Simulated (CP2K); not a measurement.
# PM6 run of CH4AlBr (SMILES [AlH2][CH2]Br)

What is the energy change on altering one bond length of CH4AlBr at PM6? 

The results are computed with CP2K 2026.2.

3 further runs of the same task are left out: 3 set aside as unsound or not needed.

## (1) The system as given

CH4AlBr has 7 atoms, charge 0, and is taken as a singlet. As SMILES, `[AlH2][CH2]Br`. The shape comes from GFN2-xTB, which is rough for such elements, and wasn't checked as a minimum.

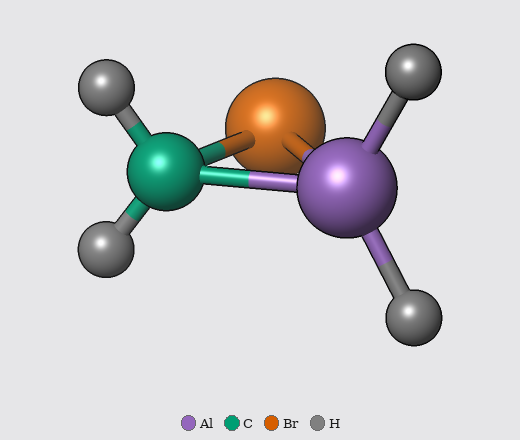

The structure, seen from a chosen angle (aluminium purple, carbon teal, bromine orange, hydrogen grey).

## (2) Energy and forces at PM6

Contents of run.inp:

```
&GLOBAL
  PROJECT run
  RUN_TYPE ENERGY_FORCE
  PRINT_LEVEL MEDIUM
&END GLOBAL
&FORCE_EVAL
  METHOD QS
  &DFT
    &QS
      METHOD PM6
      EPS_DEFAULT 1.0E-10
      &SE
        &COULOMB
          CUTOFF [angstrom] 50
          RC_RANGE [angstrom] 0
        &END COULOMB
        &EXCHANGE
          CUTOFF [angstrom] 50
          RC_RANGE [angstrom] 0
        &END EXCHANGE
      &END SE
    &END QS
    &POISSON
      PERIODIC NONE
      POISSON_SOLVER ANALYTIC
    &END POISSON
    &SCF
      SCF_GUESS ATOMIC
      EPS_SCF 1.0E-06
      MAX_SCF 30
      &OT
        MINIMIZER CG
        PRECONDITIONER FULL_ALL
      &END OT
      &OUTER_SCF
        EPS_SCF 1.0E-06
        MAX_SCF 8
      &END OUTER_SCF
    &END SCF
    &PRINT
      &MOMENTS
        PERIODIC F
        REFERENCE COM
        MAX_MOMENT 1
      &END MOMENTS
      &MO_CUBES
        NLUMO 1
        NHOMO -1
        WRITE_CUBE F
      &END MO_CUBES
      &HIRSHFELD OFF
      &END HIRSHFELD
    &END PRINT
  &END DFT
  &SUBSYS
    &CELL
      ABC 13.1 12.4 13.3
      PERIODIC NONE
    &END CELL
    &COORD
      Al    -0.670240     0.174620    -0.808670
      C      0.905920     0.021420     0.430870
      Br    -0.678790    -0.726270     1.475590
      H     -0.974820    -0.971570    -1.790940
      H     -1.500040     1.472910    -0.817700
      H      1.284320     0.823320     1.070340
      H      1.633640    -0.794420     0.440510
    &END COORD
    &TOPOLOGY
      &CENTER_COORDINATES
      &END CENTER_COORDINATES
    &END TOPOLOGY
  &END SUBSYS
  ! extra output
  &PRINT
    &FORCES ON
    &END FORCES
  &END PRINT
&END FORCE_EVAL
```

Started as:

```sh
$ OMP_NUM_THREADS=1 cp2k.psmp -i run.inp -o run.out
```

Standard output:

```text
CP2K| version string:                                       CP2K version 2026.2
[...]
 GLOBAL| Method name                                                        CP2K
[...]
 GLOBAL| Run type                                                   ENERGY_FORCE
[...]
                             - Atoms:                                          7
[...]
                             - Spherical basis functions:                     26
[...]
 Number of electrons:                                                         18
[...]
     1 OT CG       0.15E+00    0.0     0.28720686       -13.8447965244 -1.38E+01
[...]
     3 OT CG       0.41E+00    0.0     0.00000062       -16.6693479444 -2.32E-10
  *** SCF run converged in     3 steps ***
  Core-core repulsion energy [eV]:                            685.63980641442004
  Core Hamiltonian energy [eV]:                              -708.18908495572271
  Two-electron integral energy [eV]:                         -862.09349402717032
  Electronic energy [eV]:                                   -1139.23583196930781
  Total energy [eV]:                                         -453.59602555488783
  Atomic reference energy [eV]:                               456.26682913500144
  Heat of formation [kcal/mol]:                                61.59019858859727
[...]
 SE_DIPOLE| Moment [Debye]         -0.82922724       0.05295102      -0.59234184
 SE_DIPOLE| Derivative [a.u.]       0.00000000       0.00000000       0.00000000
 *** WARNING in qs_scf_post_se.F:140 :: Printing of MO cube files not ***
 *** implemented for Semi-Empirical method.                           ***
 ENERGY| Total FORCE_EVAL ( QS ) energy [hartree]            -16.669347944464096
 FORCES| Atomic forces [hartree/bohr]
 FORCES|   Atom     x               y               z               |f|
 FORCES|      1  1.74136090E-02  6.87777276E-03 -7.54141695E-03   2.01844125E-02
 FORCES|      2 -5.65139355E-03 -5.80105272E-03  1.26924989E-02   1.50562276E-02
 FORCES|      3 -1.00094310E-02 -1.39240920E-02  2.96789217E-02   3.42769228E-02
 FORCES|      4  2.81283614E-03 -9.84271691E-03 -8.17740654E-03   1.31019503E-02
 FORCES|      5 -1.78042024E-03  1.25923659E-02  7.84812571E-04   1.27418015E-02
 FORCES|      6 -1.33741537E-03  5.45454375E-03 -1.34081158E-02   1.45367912E-02
 FORCES|      7 -1.44778502E-03  4.64317920E-03 -1.40292938E-02   1.48484437E-02
 FORCES| Sum     2.63677968E-16 -1.94289029E-16  2.28983499E-16
 FORCES| Total atomic force                                       3.99634509E-16
[...]
```

It took 0.58 s on 1 thread of Arm Neoverse V1, shared host.

## (3) The distorted shape

Contents of molecule.inp:

```
&GLOBAL
  PROJECT_NAME molecule
  RUN_TYPE ENERGY_FORCE
  PRINT_LEVEL MEDIUM
&END

&FORCE_EVAL
  METHOD QUICKSTEP
  &DFT
    &QS
      METHOD PM6
      EPS_DEFAULT 1.0E-10
      &SE
        &COULOMB
          CUTOFF [angstrom] 50
          RC_RANGE [angstrom] 0
        &END
        &EXCHANGE
          CUTOFF [angstrom] 50
          RC_RANGE [angstrom] 0
        &END
      &END
    &END
    &POISSON
      PERIODIC NONE
      POISSON_SOLVER ANALYTIC
    &END
    &SCF
      SCF_GUESS ATOMIC
      EPS_SCF 1.0E-06
      MAX_SCF 30
      &OT
        MINIMIZER CG
        PRECONDITIONER FULL_ALL
      &END
      &OUTER_SCF
        EPS_SCF 1.0E-06
        MAX_SCF 8
      &END
    &END
    &PRINT
      &MOMENTS
        PERIODIC F
        REFERENCE COM
        MAX_MOMENT 1
      &END
      &MO_CUBES
        NLUMO 1
        NHOMO -1
        WRITE_CUBE F
      &END
      &HIRSHFELD OFF
      &END
    &END
  &END
  &SUBSYS
    &CELL
      ABC 13.4 12.9 13.3
      PERIODIC NONE
    &END
    &COORD
      Al    -0.379833    -0.279746    -0.805510
      C      1.196327    -0.432946     0.434030
      Br    -0.388383    -1.180636     1.478750
      H     -0.684413    -1.425936    -1.787780
      H     -1.500040     1.472910    -0.817700
      H      1.574727     0.368954     1.073500
      H      1.924047    -1.248786     0.443670
    &END
    &TOPOLOGY
      &CENTER_COORDINATES
      &END
    &END
  &END
  &PRINT
    &FORCES ON
    &END
  &END
&END
```

Started as:

```sh
$ OMP_NUM_THREADS=1 cp2k.psmp -i molecule.inp -o molecule.out
```

Standard output:

```text
CP2K| version string:                                       CP2K version 2026.2
[...]
 GLOBAL| Method name                                                        CP2K
[...]
 GLOBAL| Run type                                                   ENERGY_FORCE
[...]
                             - Atoms:                                          7
[...]
                             - Spherical basis functions:                     26
[...]
 Number of electrons:                                                         18
[...]
     1 OT CG       0.15E+00    0.0     0.27480583       -13.9332072175 -1.39E+01
[...]
     4 OT CG       0.31E+00    0.0     0.00000067       -16.6050352688 -1.44E-10
  *** SCF run converged in     4 steps ***
  Core-core repulsion energy [eV]:                            672.25466731094025
  Core Hamiltonian energy [eV]:                              -702.70098156472295
  Two-electron integral energy [eV]:                         -842.79934879523887
  Electronic energy [eV]:                                   -1124.10065596234267
  Total energy [eV]:                                         -451.84598865140219
  Atomic reference energy [eV]:                               456.26682913500144
  Heat of formation [kcal/mol]:                               101.94701150647823
[...]
 SE_DIPOLE| Moment [Debye]         -0.98394958       0.38429434      -0.65672205
 SE_DIPOLE| Derivative [a.u.]       0.00000000       0.00000000       0.00000000
 *** WARNING in qs_scf_post_se.F:140 :: Printing of MO cube files not ***
 *** implemented for Semi-Empirical method.                           ***
 ENERGY| Total FORCE_EVAL ( QS ) energy [hartree]            -16.605035268834328
 FORCES| Atomic forces [hartree/bohr]
 FORCES|   Atom     x               y               z               |f|
 FORCES|      1 -3.22267836E-02  9.02696564E-02 -4.93322161E-03   9.59766280E-02
 FORCES|      2 -6.78776978E-03 -4.04702573E-03  1.23883131E-02   1.46943028E-02
 FORCES|      3 -1.09486700E-02 -1.26310174E-02  2.81158351E-02   3.27095729E-02
 FORCES|      4  1.53234294E-04 -6.85735832E-03 -8.82232934E-03   1.11749872E-02
 FORCES|      5  5.24511054E-02 -7.68105047E-02  9.71067963E-04   9.30156711E-02
 FORCES|      6 -1.29001100E-03  5.57392330E-03 -1.33195472E-02   1.44963129E-02
 FORCES|      7 -1.35110535E-03  4.50232650E-03 -1.44001179E-02   1.51479314E-02
 FORCES| Sum    -4.16333634E-17  5.55111512E-17  2.25514052E-16
 FORCES| Total atomic force                                       2.35947902E-16
[...]
```

It took 0.6 s on 1 thread of Arm Neoverse V1, shared host.

## (4) Summary of results

At PM6:

| quantity | value |
| --- | --- |
| first shape: total energy | -16.66935 Eh |
| first shape: dipole moment | 1.02 D |
| first shape: heat of formation at this unrelaxed shape | 61.6 kcal/mol |
| first shape: largest force on an atom | 1.763 eV/Å |
| distorted shape: total energy | -16.60504 Eh |
| distorted shape: dipole moment | 1.24 D |
| distorted shape: heat of formation at this unrelaxed shape | 101.9 kcal/mol |
| distorted shape: largest force on an atom | 4.935 eV/Å |
| energy change with the Al1–H5 bond stretched from 1.541 to 2.080 Å | 1.750 eV |

In words: With the Al1–H5 bond stretched from 1.541 to 2.080 Å the energy rises by 1.75 eV (40 kcal/mol). The first shape isn't relaxed at this level, so the change isn't measured from a minimum. The largest force (first shape) is 1.76 eV/Å: the shape isn't a stationary point for this species at this level.
